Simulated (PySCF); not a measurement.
```xyz
14

Cl    1.5920    2.7105    0.2213
C     0.0502    2.0631   -0.0337
C    -0.2804    0.7603   -0.0787
C    -1.6758    0.3414   -0.1145
C    -1.7244   -0.9969    0.0527
C    -0.3817   -1.4908    0.1661
C     0.5239   -0.4644    0.0617
B     2.0366   -0.7174   -0.0418
Cl    3.1223    0.2489   -0.9729
Cl    2.6891   -2.1517    0.6773
H    -0.7224    2.8149   -0.1316
H    -2.4989    1.0233   -0.2099
H    -2.6030   -1.6134    0.0952
H    -0.1281   -2.5285    0.2868
```

Geometry: GFN2-xTB.

The calculation used PySCF, PBE0/pcSseg-1, SCF density, gas phase, non-relativistic.

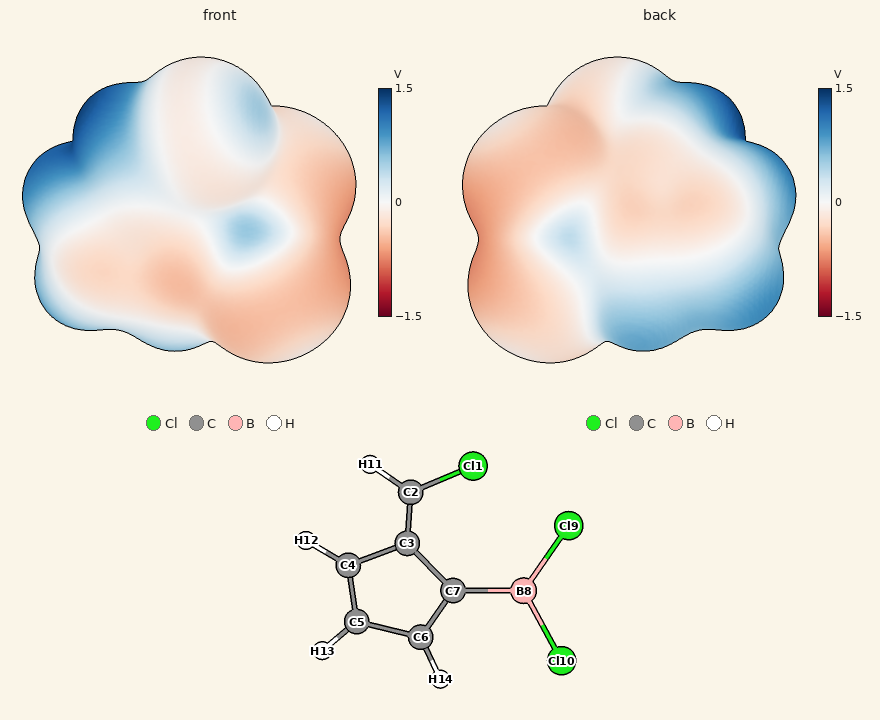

C6H4BCl3 (SMILES Cl/C=C1/C=CC=C1B(Cl)Cl). The molecular electrostatic potential painted on the density surface at 0.001 e/bohr³, seen from the front and from behind; red is negative and blue positive. The bare structure is drawn below in the same view.

**Where is the surface potential most negative and most positive?**

The most negative region (about −0.7 V) lies over Cl9 and Cl10, the most positive (about +1.4 V) over H11. Cl1 shows a σ-hole: about +0.5 V at the tip opposite its bond, against about −0.1 V on its flanks.

Timing: the PBE0/pcSseg-1 NMR shielding run behind this (14 atoms in its input) took 2.4 min of wall time on one thread of AMD EPYC, with a peak memory of 0.93 GiB. The host was shared with other jobs.
